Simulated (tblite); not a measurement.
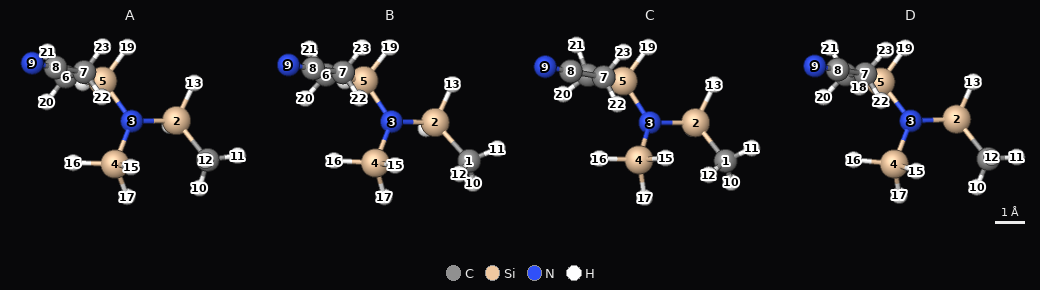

4 geometries from one relaxation of C4H14N2Si3, in shuffled order. A ball-and-stick model, seen from a free direction.

The calculation used tblite 0.8.0, GFN2-xTB geometry optimisation, gas phase. 

Question: Put them in the order of the run, from the start to the converged end.

Answer: C, B, A, D. They are steps 0, 67, 94, 175, at +55.8 kJ/mol, +4.50 kJ/mol, +2.13 kJ/mol relative to the last. After 175 geometry steps the energy has fallen by 55.8 kJ/mol. The atom that moves furthest after the best rigid fit is an H atom (1.09 Å). Largest moves by element: H 1.09 Å, N 0.38 Å, Si 0.29 Å, C 0.26 Å. Near-neighbour distances that change, for instance: C–Si 1.834 → 1.902 Å, C–Si 1.847 → 1.890 Å, C–C 1.479 → 1.439 Å, C–H 1.129 → 1.090 Å. Among the angles between lasting bonds that change: N–Si–C 117.6° → 111.1°, C–C–H 116.2° → 109.9°, H–C–H 113.5° → 107.6°. Among other motions, groups turn about C–Si by about 55°. Cost: 4 s on 1 thread of Intel(R) Xeon(R) Processor, with other jobs on the host.
